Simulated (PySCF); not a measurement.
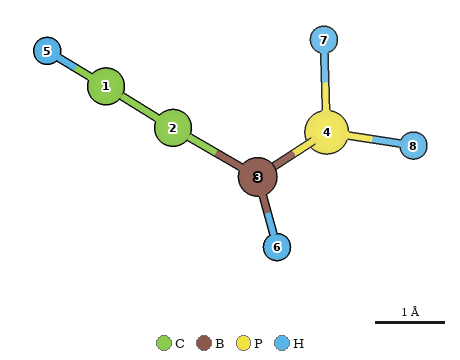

This is the input geometry for a relaxation of C2H4BP. Style: ball-and-stick. Shown at a tilt.

The start comes from GFN2-xTB.

The calculation used PBE0-D3(BJ)/def2-SVP geometry optimisation, gas phase (PySCF).

```xyz
8

C     2.2056   -0.3395   -0.1421
C     1.1073    0.1607   -0.1169
B    -0.2689    0.7495   -0.0632
P    -1.7568   -0.3316   -0.4191
H     3.1673   -0.7653   -0.1669
H    -0.4174    1.9027    0.0866
H    -1.4037   -1.4933    0.2415
H    -2.6243    0.1261    0.5556
```

**Where does the relaxation end?**

Over 5 geometry steps the energy falls by 0.091 eV. Largest force component: 0.91 eV/Å at the start, 0.0046 eV/Å at the end. H8 moves most after the best rigid fit: 0.11 Å. By element the largest moves are H 0.11 Å, C 0.05 Å, P 0.03 Å, B 0.03 Å. Among the contacts that change: P4–H7 1.382 → 1.420 Å, B3–H6 1.172 → 1.208 Å, C1–H5 1.052 → 1.076 Å, C1–C2 1.207 → 1.220 Å. Bond angles that change, for instance: H7–P4–H8 95.8° → 99.8°, B3–P4–H7 101.0° → 103.3°. The run took about 9 core-seconds on a shared host.

The structure at the end:

```xyz
8

C     2.2573   -0.3299   -0.1527
C     1.1360    0.1502   -0.1140
B    -0.2588    0.7262   -0.0463
P    -1.7720   -0.3336   -0.3927
H     3.2484   -0.7462   -0.1880
H    -0.4238    1.9148    0.0905
H    -1.4637   -1.5625    0.2478
H    -2.7144    0.1903    0.5308
```

After the run, drawn alike:

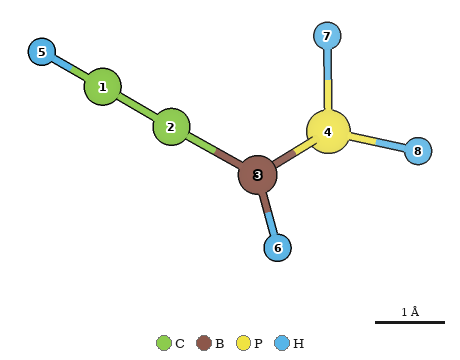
